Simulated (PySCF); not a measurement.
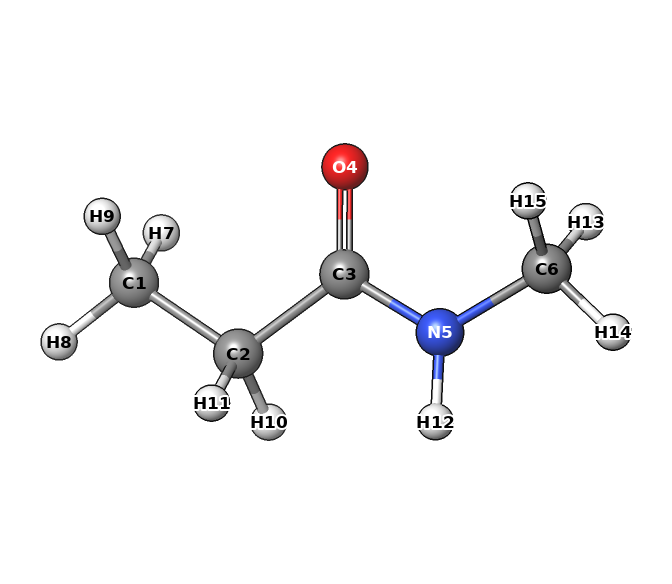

The computed structure is the end point of a PBE0-D3(BJ)/def2-SVP optimisation. No frequency run is at hand to confirm it as a minimum. Electric field gradients from the ground-state density, LDA/pcJ-1 (PySCF 2.14.0), non-relativistic apart from any core potentials.

Give the largest field-gradient component, the quadrupole coupling constant and the asymmetry for 17O at O4 (Q = −25.6 mb), 14N at N5 (Q = 20.44 mb), 2H at H7 (Q = 2.86 mb), 2H at H8 (Q = 2.86 mb), 2H at H9 (Q = 2.86 mb), 2H at H10 (Q = 2.86 mb).

| atom | V_zz (a.u.) | e²qQ/h (MHz) | η |
| --- | --- | --- | --- |
| O4 | −1.485 | 8.93 | 0.05 |
| N5 | −0.962 | −4.62 | 0.13 |
| H7 | 0.288 | 0.194 | 0.05 |
| H8 | 0.290 | 0.195 | 0.03 |
| H9 | 0.288 | 0.194 | 0.05 |
| H10 | 0.279 | 0.187 | 0.04 |

The LDA/pcJ-1 indirect spin-spin coupling run behind this (15 atoms in its input) took 28 s of wall time on one thread of Arm Neoverse V1, with a peak memory of 0.78 GiB. The host was shared, so the time is rough.
